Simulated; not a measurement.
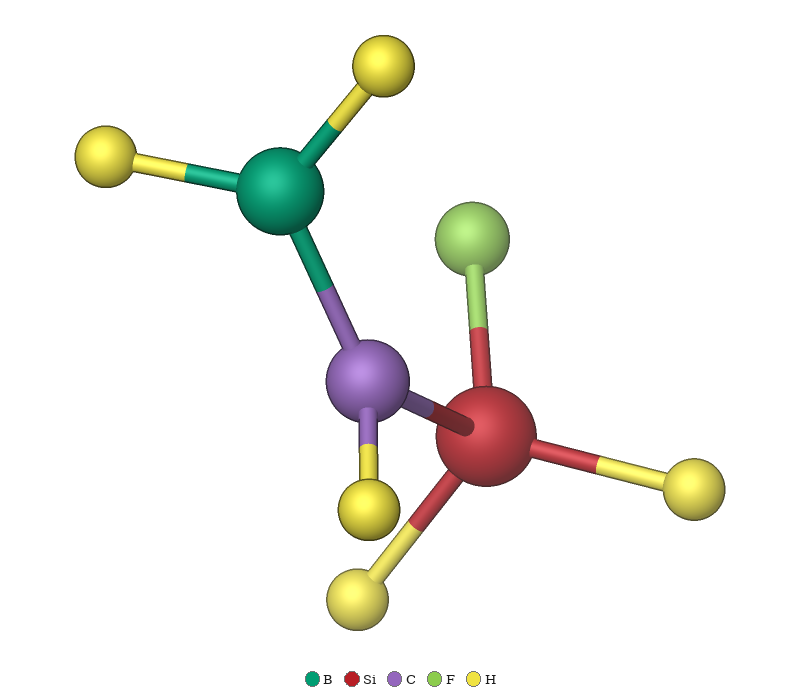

The species has charge +1 and is a spin singlet. The geometry was computed by an optimisation with PBE0-D4/def2-TZVP. No frequency run is at hand to confirm it as a minimum. Level of theory: RKS B3LYP-D4/def2-TZVPP.

> Give the dispersion correction at this level.

−20.2 kJ/mol.

The B3LYP-D4/def2-TZVPP run behind this (9 atoms in its input) took 8 s (wall time) on 2 threads of AMD EPYC 7571. The host was shared with other jobs. The program was a development build.
